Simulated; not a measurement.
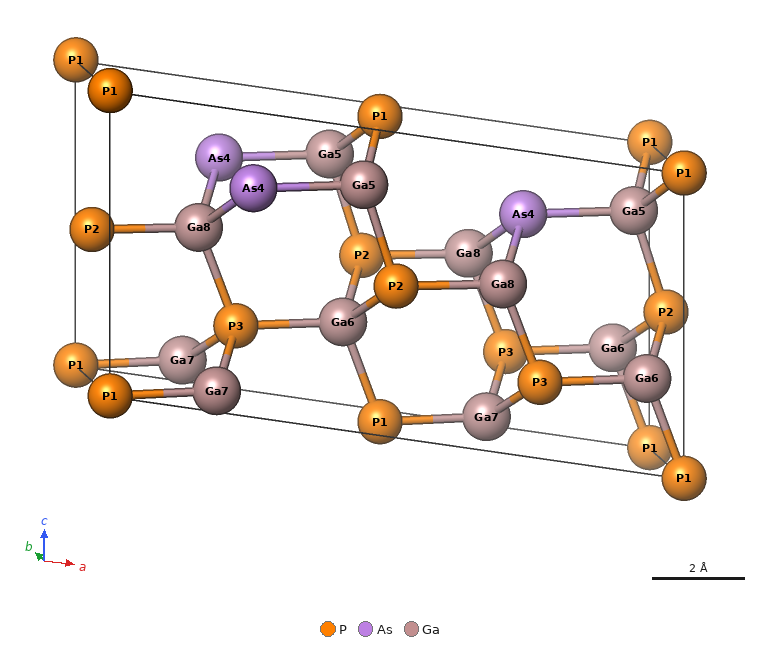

Fig. 1: The input geometry (ball-and-stick view of the cell 2 times as large as that of the calculation, set on its symmetry axes, seen slightly off an axis; atoms are numbered from 1 in the order of the input). An atom can appear more than once, as a periodic image. Near neighbours in the periodic cell (some may lie outside the picture): P has 4 Ga at 2.37 to 2.40 Å; As has 4 Ga at 2.45 to 2.47 Å; Ga has 1 As at 2.46 to 2.47 Å and 3 P at 2.38 to 2.40 Å; Ga has 4 P at 2.39 to 2.40 Å; Ga has 2 As at 2.45 Å and 2 P at 2.37 to 2.39 Å.

**Run report: Ga4AsP3, geometry relaxation (part 1 of 2)**

System: Ga4AsP3 (Cm, 8 atoms in the cell).
Method: DFT, r2SCAN, plane waves, PAW, no spin polarisation.

The structure was built on a prototype by a generator; it need not be a known phase. The geometry comes from this level: PBE. Figures and captions count atoms from 1; the log counts them from 0 in places.

Output:
```
Engine: dft, aarch64-unknown-linux-gnu
Pseudopotentials: kind: paw
Pseudopotential: P, paw, valence charge 5, recommended cutoff 500 eV (meta_gga), P.paw
Pseudopotential: As, paw, valence charge 15, recommended cutoff 500 eV (meta_gga), As.paw
Pseudopotential: Ga, paw, valence charge 13, recommended cutoff 500 eV (meta_gga), Ga.paw
Functional definition: r2SCAN
  parameter k0 = 0.174
  parameter k1 = 0.065
  parameter a1 = 4.9479
  exchange = r2scan_x(k0 = k0, k1 = k1, a1 = a1)
  correlation = r2scan_c
Crystal: 8 atoms, lattice volume = 172.270 Å³
Basis set: ecut = 500 eV, 4363 PW (Γ), exchange–correlation on 200×200×200 points (64 copies of the dense FFT grid, shifted against one another)
Bands: 50, of which v1, the nominal top of the filled ones, is band 41 counted from 1 (40 counted from 0)
Symmetry: 2 space group operations
Space group: Cm (ITA 8), of the structure as read, at distance tolerance 5.6e-5 Å
k-points: 47 of 144 (time reversal used)
Non-local potential: P, projectors of the file, l = 0: 2, l = 1: 2, l = 2: 2
Non-local potential: As, projectors of the file, l = 0: 2, l = 1: 2, l = 2: 3, l = 3: 1
Non-local potential: Ga, projectors of the file, l = 0: 2, l = 1: 2, l = 2: 3, l = 3: 1
PAW form: soft (Blöchl's): semilocal exchange-correlation on the pseudo side does not see the compensation charge
PAW frozen core: P, regenerated for the run's functional (the file was generated under x = pbe(κ = 0.804, μ = 0.2195149727645171), c = pbe(β = 0.06672455060314922))
PAW frozen core: As, regenerated for the run's functional (the file was generated under x = pbe(κ = 0.804, μ = 0.2195149727645171), c = pbe(β = 0.06672455060314922))
PAW frozen core: Ga, regenerated for the run's functional (the file was generated under x = pbe(κ = 0.804, μ = 0.2195149727645171), c = pbe(β = 0.06672455060314922))
PAW one-centre angular grid: P, 302 points (default); XC on 160 Gauss nodes
PAW one-centre angular grid: As, 590 points (default); XC on 160 Gauss nodes
PAW one-centre angular grid: Ga, 590 points (default); XC on 160 Gauss nodes
Initial density: superposition of atomic densities (neutral atoms: chi_scale 0, normalization atom), corrected by the library's trained network
Initial wavefunctions: pseudopotential atomic-orbital guess
Functional: x = r2scan, c = r2scan; τ floored in thin density (d = 2e-4 eV/Å³)
SCF iter   1: F=—  HF=-22307.088034 eV  |F-HF|=—  |Δ(HF+E_count)|=         —  Δρ=8.60e-3  dr2=7.72e-2  dr2_τ=2.27e-2  ethr=1.77e-3  ⟨swp⟩=7.4  Hψ=9563  notcnv=0
preconditioner: auto → Resta (q_TF=auto, 2.411 Å⁻¹)  ε∞=3.6  [insulator: Δε(μ)=1.588 eV  Ē_g=14.765 eV  σ=0.020 eV  W_gap=1.00  n_scr=40 (ndim 8)  ℏωp=24.0 eV  f_vac=0.031  D(μ)=0.00/eV (n_scr^D=0)  ε∞_Penn≈3.6]
SCF iter   2: F=—  HF=-22307.114161 eV  |F-HF|=—  |Δ(HF+E_count)|=   2.61e-2  Δρ=2.03e-3  dr2=5.39e-3  dr2_τ=3.57e-4  ethr=9.41e-5  ⟨swp⟩=3.0  Hψ=5179  notcnv=0  defer=160
SCF iter   3: F=—  HF=-22307.112129 eV  |F-HF|=—  |Δ(HF+E_count)|=   2.03e-3  Δρ=1.88e-3  dr2=2.92e-3  dr2_τ=3.86e-5  ethr=6.58e-6  ⟨swp⟩=2.0  Hψ=4140  notcnv=0  defer=160
SCF iter   4: F=—  HF=-22307.112459 eV  |F-HF|=—  |Δ(HF+E_count)|=   3.30e-4  Δρ=3.24e-4  dr2=1.69e-4  dr2_τ=3.54e-6  ethr=3.56e-6  ⟨swp⟩=3.0  Hψ=4304  notcnv=0  defer=160
SCF iter   5: F=—  HF=-22307.112473 eV  |F-HF|=—  |Δ(HF+E_count)|=   1.42e-5  Δρ=8.27e-5  dr2=1.51e-5  dr2_τ=5.45e-7  ethr=2.06e-7  ⟨swp⟩=2.0  Hψ=4117  notcnv=0  defer=160
SCF iter   6: F=—  HF=-22307.112454 eV  |F-HF|=—  |Δ(HF+E_count)|=   1.94e-5  Δρ=3.70e-5  dr2=3.40e-6  dr2_τ=9.54e-8  ethr=1.84e-8  ⟨swp⟩=2.2  Hψ=4127  notcnv=0  defer=160
SCF iter   7: F=—  HF=-22307.112456 eV  |F-HF|=—  |Δ(HF+E_count)|=   1.76e-6  Δρ=7.37e-6  dr2=1.33e-7  dr2_τ=3.38e-9  ethr=4.14e-9  ⟨swp⟩=3.0  Hψ=4557  notcnv=0  defer=160
SCF iter   8: F=-22307.112456 eV  HF=-22307.112456 eV  |F-HF|=4.01e-8  |Δ(HF+E_count)|=   6.47e-8  Δρ=3.51e-6  dr2=1.98e-8  dr2_τ=5.23e-10  ethr=1.22e-10  ⟨swp⟩=9.7  Hψ=16180  notcnv=0
SCF 1 converged in 8 iterations: F = -22307.112456 eV  dr2 = 1.98e-8
  greatest PAW one-centre occupation: 0.999 electrons in one spin orbital (limit 2), on the As atom at site 3 (counted from 0), in its partial waves of l = 2
relax step   1: F+E_penalty+E_count = -22307.11245569 eV  Δ(F+E_penalty+E_count) = +0.000e0 eV  max|allowed force component| = 4.353e-2 eV/Å  Δτ_max = 0.0000 Å  P = -2.544 GPa  Ω = 172.270 Å³  (8 SCF iters, dr2 threshold 1.00e-7 eV, accepted)
Crystal: 8 atoms, lattice volume = 167.586 Å³
Basis set: ecut = 500 eV, 4263 PW (Γ), exchange–correlation on 200×200×200 points (64 copies of the dense FFT grid, shifted against one another)
Initial density: handed on by an earlier stage of this run
Initial wavefunctions: those handed on with the density
iter 1 solved again at ethr=4.38e-6 eV; its pass at ethr=3.10e-3 eV (dr2=3.59e-3 eV) is discarded
SCF iter   1: F=—  HF=-22307.132576 eV  |F-HF|=—  |Δ(HF+E_count)|=         —  Δρ=1.34e-3  dr2=3.59e-3  dr2_τ=5.92e-3  ethr=4.38e-6  ⟨swp⟩=2.9  Hψ=11663  notcnv=0
preconditioner: auto → Resta (q_TF=auto, 2.422 Å⁻¹)  ε∞=3.7  [insulator: Δε(μ)=1.742 eV  Ē_g=14.743 eV  σ=0.020 eV  W_gap=1.00  n_scr=40 (ndim 8)  ℏωp=24.3 eV  f_vac=0.017  D(μ)=0.00/eV (n_scr^D=0)  ε∞_Penn≈3.7]
SCF iter   2: F=—  HF=-22307.157875 eV  |F-HF|=—  |Δ(HF+E_count)|=   2.53e-2  Δρ=9.58e-4  dr2=2.02e-3  dr2_τ=1.32e-5  ethr=4.37e-6  ⟨swp⟩=4.1  Hψ=5419  notcnv=0
SCF iter   3: F=—  HF=-22307.157717 eV  |F-HF|=—  |Δ(HF+E_count)|=   1.58e-4  Δρ=3.66e-4  dr2=2.99e-4  dr2_τ=6.19e-6  ethr=2.46e-6  ⟨swp⟩=2.0  Hψ=3056  notcnv=0
SCF iter   4: F=—  HF=-22307.157727 eV  |F-HF|=—  |Δ(HF+E_count)|=   1.01e-5  Δρ=1.77e-4  dr2=2.76e-5  dr2_τ=4.70e-7  ethr=3.65e-7  ⟨swp⟩=2.0  Hψ=4277  notcnv=0
SCF iter   5: F=—  HF=-22307.157717 eV  |F-HF|=—  |Δ(HF+E_count)|=   1.05e-5  Δρ=6.71e-5  dr2=1.24e-5  dr2_τ=1.07e-7  ethr=3.37e-8  ⟨swp⟩=2.0  Hψ=4277  notcnv=0
SCF iter   6: F=—  HF=-22307.157714 eV  |F-HF|=—  |Δ(HF+E_count)|=   2.67e-6  Δρ=4.43e-5  dr2=3.72e-6  dr2_τ=2.55e-8  ethr=1.51e-8  ⟨swp⟩=2.0  Hψ=4024  notcnv=0
SCF iter   7: F=-22307.157714 eV  HF=-22307.157714 eV  |F-HF|=2.93e-7  |Δ(HF+E_count)|=   2.83e-7  Δρ=2.02e-5  dr2=7.91e-7  dr2_τ=5.16e-9  ethr=9.76e-10  ⟨swp⟩=10.4  Hψ=18908  notcnv=0
SCF 2 converged in 7 iterations: F = -22307.157714 eV  dr2 = 7.91e-7
  Residual-converged pass: ⟨swp⟩=1.2  Hψ=2563  notcnv=0  max |occ|·‖R‖ = 7.0e-9 eV (tolerance 1.0e-8 eV)  dr2=7.91e-7  dr2_τ=5.16e-9  dr2_onsite=1.43e-7  max |Δocc| = 0.0e0
relax step   2: F+E_penalty+E_count = -22307.15771363 eV  Δ(F+E_penalty+E_count) = -4.526e-2 eV  max|allowed force component| = 4.483e-2 eV/Å  Δτ_max = 0.0078 Å  P = -0.412 GPa  Ω = 167.586 Å³  energy of the carried Pulay correction = +1.210e-3 eV  (7 SCF iters, dr2 threshold 8.00e-7 eV, accepted)
Crystal: 8 atoms, lattice volume = 166.689 Å³
Basis set: ecut = 500 eV, 4245 PW (Γ), exchange–correlation on 200×200×200 points (64 copies of the dense FFT grid, shifted against one another)
iter 1 solved again at ethr=3.53e-7 eV; its pass at ethr=3.10e-3 eV (dr2=2.90e-4 eV) is discarded
SCF iter   1: F=—  HF=-22307.157709 eV  |F-HF|=—  |Δ(HF+E_count)|=         —  Δρ=5.15e-4  dr2=2.85e-4  dr2_τ=5.52e-4  ethr=3.53e-7  ⟨swp⟩=2.5  Hψ=10656  notcnv=0
preconditioner: auto → Resta (q_TF=auto, 2.424 Å⁻¹)  ε∞=3.7  [insulator: Δε(μ)=1.770 eV  Ē_g=14.758 eV  σ=0.020 eV  W_gap=1.00  n_scr=40 (ndim 8)  ℏωp=24.4 eV  f_vac=0.020  D(μ)=0.00/eV (n_scr^D=0)  ε∞_Penn≈3.7]
SCF iter   2: F=—  HF=-22307.159278 eV  |F-HF|=—  |Δ(HF+E_count)|=   1.57e-3  Δρ=3.14e-4  dr2=1.22e-4  dr2_τ=1.29e-6  ethr=3.48e-7  ⟨swp⟩=2.0  Hψ=4127  notcnv=0
SCF iter   3: F=—  HF=-22307.159275 eV  |F-HF|=—  |Δ(HF+E_count)|=   3.25e-6  Δρ=1.14e-4  dr2=2.18e-5  dr2_τ=2.72e-7  ethr=1.49e-7  ⟨swp⟩=2.0  Hψ=2887  notcnv=0
SCF iter   4: F=—  HF=-22307.159278 eV  |F-HF|=—  |Δ(HF+E_count)|=   3.36e-6  Δρ=3.46e-5  dr2=1.42e-6  dr2_τ=3.01e-8  ethr=2.66e-8  ⟨swp⟩=2.0  Hψ=3955  notcnv=0
SCF iter   5: F=—  HF=-22307.159277 eV  |F-HF|=—  |Δ(HF+E_count)|=   4.87e-7  Δρ=1.46e-5  dr2=4.04e-7  dr2_τ=6.47e-9  ethr=5.30e-10  ⟨swp⟩=10.5  Hψ=19748  notcnv=0
SCF iter   6: F=-22307.159277 eV  HF=-22307.159277 eV  |F-HF|=3.38e-8  |Δ(HF+E_count)|=   1.51e-7  Δρ=5.80e-6  dr2=7.54e-8  dr2_τ=1.20e-9  ethr=4.93e-10  ⟨swp⟩=9.8  Hψ=16229  notcnv=0
SCF 3 converged in 6 iterations: F = -22307.159277 eV  dr2 = 7.54e-8
relax step   3: F+E_penalty+E_count = -22307.15927720 eV  Δ(F+E_penalty+E_count) = -1.564e-3 eV  max|allowed force component| = 1.041e-2 eV/Å  Δτ_max = 0.0060 Å  P = +0.029 GPa  Ω = 166.689 Å³  energy of the carried Pulay correction = +1.446e-3 eV  (6 SCF iters, dr2 threshold 4.34e-7 eV, accepted)
Crystal: 8 atoms, lattice volume = 166.745 Å³
Basis set: ecut = 500 eV, 4255 PW (Γ), exchange–correlation on 200×200×200 points (64 copies of the dense FFT grid, shifted against one another)
iter 1 solved again at ethr=1.11e-8 eV; its pass at ethr=3.10e-3 eV (dr2=9.11e-6 eV) is discarded
SCF iter   1: F=—  HF=-22307.159277 eV  |F-HF|=—  |Δ(HF+E_count)|=         —  Δρ=1.03e-4  dr2=8.90e-6  dr2_τ=1.84e-5  ethr=1.11e-8  ⟨swp⟩=3.9  Hψ=11021  notcnv=0
preconditioner: auto → Resta (q_TF=auto, 2.424 Å⁻¹)  ε∞=3.7  [insulator: Δε(μ)=1.772 eV  Ē_g=14.756 eV  σ=0.020 eV  W_gap=1.00  n_scr=40 (ndim 8)  ℏωp=24.4 eV  f_vac=0.021  D(μ)=0.00/eV (n_scr^D=0)  ε∞_Penn≈3.7]
SCF iter   2: F=—  HF=-22307.159310 eV  |F-HF|=—  |Δ(HF+E_count)|=   3.29e-5  Δρ=6.22e-5  dr2=3.15e-6  dr2_τ=3.03e-8  ethr=1.09e-8  ⟨swp⟩=2.0  Hψ=3435  notcnv=0
SCF iter   3: F=—  HF=-22307.159285 eV  |F-HF|=—  |Δ(HF+E_count)|=   2.54e-5  Δρ=1.84e-5  dr2=3.98e-7  dr2_τ=4.72e-9  ethr=3.84e-9  ⟨swp⟩=2.0  Hψ=2775  notcnv=0
SCF iter   4: F=—  HF=-22307.159285 eV  |F-HF|=—  |Δ(HF+E_count)|=   9.43e-8  Δρ=3.12e-6  dr2=1.90e-8  dr2_τ=6.74e-10  ethr=4.86e-10  ⟨swp⟩=3.0  Hψ=4794  notcnv=0
SCF iter   5: F=-22307.159285 eV  HF=-22307.159285 eV  |F-HF|=5.83e-9  |Δ(HF+E_count)|=   2.10e-9  Δρ=1.60e-6  dr2=3.97e-9  dr2_τ=7.20e-11  ethr=8.26e-12  ⟨swp⟩=9.1  Hψ=14831  notcnv=0
SCF 4 converged in 5 iterations: F = -22307.159285 eV  dr2 = 3.97e-9
relax step   4: F+E_penalty+E_count = -22307.15928514 eV  Δ(F+E_penalty+E_count) = -7.941e-6 eV  max|allowed force component| = 2.245e-3 eV/Å  Δτ_max = 0.0015 Å  P = +0.002 GPa  Ω = 166.745 Å³  energy of the carried Pulay correction = +1.431e-3 eV  (5 SCF iters, dr2 threshold 6.77e-9 eV, accepted)
Initial wavefunctions: pseudopotential atomic-orbital guess (no wavefunctions were taken with the density)
iter 1 solved again at ethr=7.18e-7 eV; its pass at ethr=3.10e-3 eV (dr2=5.89e-4 eV) is discarded
SCF iter   1: F=—  HF=-22307.157963 eV  |F-HF|=—  |Δ(HF+E_count)|=         —  Δρ=4.24e-5  dr2=1.08e-6  dr2_τ=5.89e-7  ethr=7.18e-7  ⟨swp⟩=3.1  Hψ=15421  notcnv=0
eigensolver tolerance schedule: the retry pair's looser diagonalisation over-reported the residual by 544.75 of it (diagonalisation noise at 0.14 of the residual, at the tolerance the schedule requests for it); recorded, not acted on — ethr = c·dr2/N_el stays at c = 1.0e-1
SCF iter   2: F=—  HF=-22307.157941 eV  |F-HF|=—  |Δ(HF+E_count)|=   2.28e-5  Δρ=2.74e-5  dr2=5.71e-7  dr2_τ=2.09e-8  ethr=1.32e-9  ⟨swp⟩=2.5  Hψ=4108  notcnv=0
SCF iter   3: F=—  HF=-22307.157941 eV  |F-HF|=—  |Δ(HF+E_count)|=   1.29e-7  Δρ=4.08e-6  dr2=1.98e-8  dr2_τ=1.58e-9  ethr=6.96e-10  ⟨swp⟩=2.0  Hψ=3707  notcnv=0
SCF iter   4: F=—  HF=-22307.157941 eV  |F-HF|=—  |Δ(HF+E_count)|=   3.41e-8  Δρ=2.01e-6  dr2=3.94e-9  dr2_τ=3.53e-11  ethr=2.42e-11  ⟨swp⟩=2.0  Hψ=4042  notcnv=0
SCF iter   5: F=—  HF=-22307.157941 eV  |F-HF|=—  |Δ(HF+E_count)|=  6.80e-10  Δρ=1.21e-6  dr2=8.99e-10  dr2_τ=2.12e-11  ethr=4.80e-12  ⟨swp⟩=2.0  Hψ=4274  notcnv=0
SCF iter   6: F=—  HF=-22307.157941 eV  |F-HF|=—  |Δ(HF+E_count)|=  2.62e-10  Δρ=4.83e-7  dr2=1.36e-10  dr2_τ=1.04e-12  ethr=1.10e-12  ⟨swp⟩=2.0  Hψ=4266  notcnv=0
SCF iter   7: F=-22307.157941 eV  HF=-22307.157941 eV  |F-HF|=1.46e-11  |Δ(HF+E_count)|=  7.28e-12  Δρ=1.33e-7  dr2=1.41e-11  dr2_τ=1.44e-13  ethr=1.00e-12  ⟨swp⟩=7.5  Hψ=11876  notcnv=0
SCF 5 converged in 7 iterations: F = -22307.157941 eV  dr2 = 1.41e-11
relax step   5: F+E_penalty+E_count = -22307.15794066 eV  Δ(F+E_penalty+E_count) = +1.344e-3 eV  max|allowed force component| = 2.253e-3 eV/Å  Δτ_max = 0.0000 Å  P = -0.004 GPa  Ω = 166.745 Å³  stress off target by 5.56e-3 GPa  SCF on the basis re-selected at this cell (its energy is not comparable with the rows above)  (7 SCF iters)
```

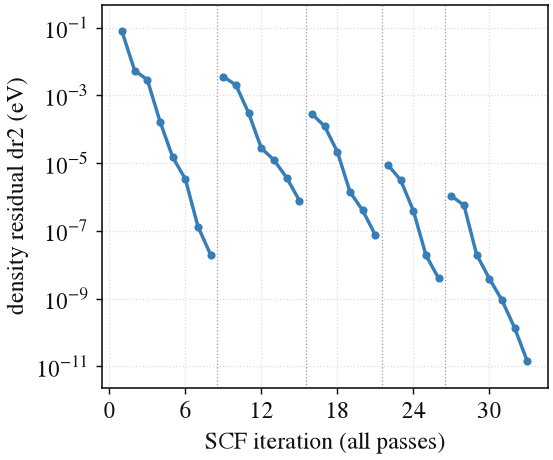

Fig. 2: Convergence of the self-consistent field: density residual dr2 against the SCF iteration. The dotted lines part the SCF passes of the relaxation: geometry steps, rejected trials and re-solves on a re-selected basis. The 5 passes take 5 to 8 iterations each, 33 in all.

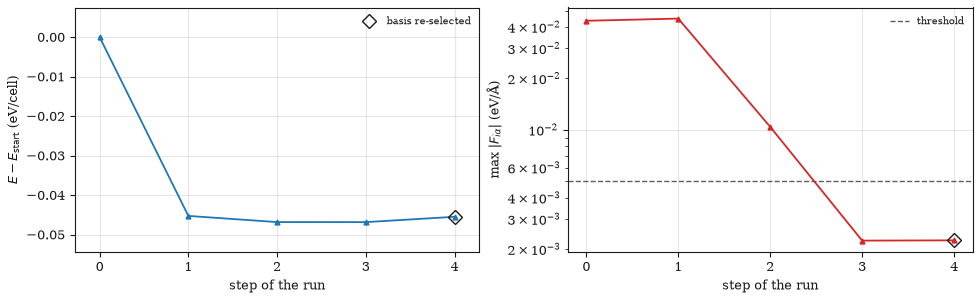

Fig. 3: Progress of the relaxation, step by step (the first geometry is step 0 here and step 1 in the log).

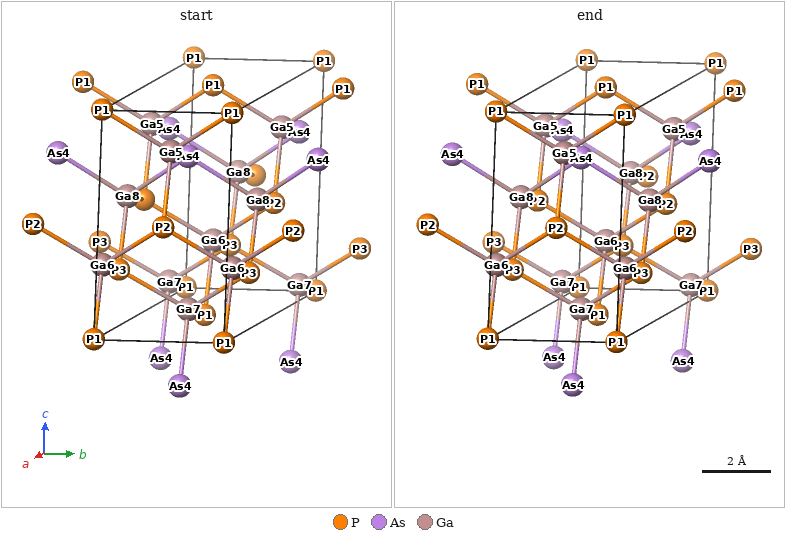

Fig. 4: Before (left) and after (right) the relaxation, at one scale (ball-and-stick view of the cell 2 times as large as that of the calculation, set on its symmetry axes, with bonded neighbours outside it, seen slightly off an axis). Over 3 geometry steps the energy falls by 46.8 meV per cell of the calculation. The largest force component goes from 0.044 to 0.0023 eV/Å. Pressure: −2.54 GPa at the start and 0.00 GPa at the end. The atom that moves furthest relative to the cell is Ga5 (0.004 Å). Largest moves by element: Ga 0.004 Å, P 0.001 Å. As stays in place. Cell: a 13.047 → 12.906 Å (−1.1 %), b 3.937 → 3.894 Å (−1.1 %), c 6.813 → 6.739 Å (−1.1 %). Volume −3.2 %. Among the contacts that change: As4–Ga5 2.472 → 2.442 Å, As4–Ga7 2.462 → 2.432 Å, As4–Ga8 2.449 → 2.421 Å, P1–Ga5 2.401 → 2.375 Å. The space group stays Cm (No. 8). A last SCF at the same geometry on a re-selected plane-wave basis shifts the energy by +1.3 meV per cell of the calculation. (Atoms are counted from 1 in the order of the input.)

Cost: the r2SCAN relaxation behind this (8 atoms in its input) took 96 s of wall time on 4 threads of Arm Neoverse V2, with a peak memory of 1.3 GiB. Command: `dft run input.yaml --threads 4 --pin off --max-ram 6451MiB --backend cpu --events-out ev --progress --plain --runs-dir out`. The host was shared, so the time is rough. The program was a development build.
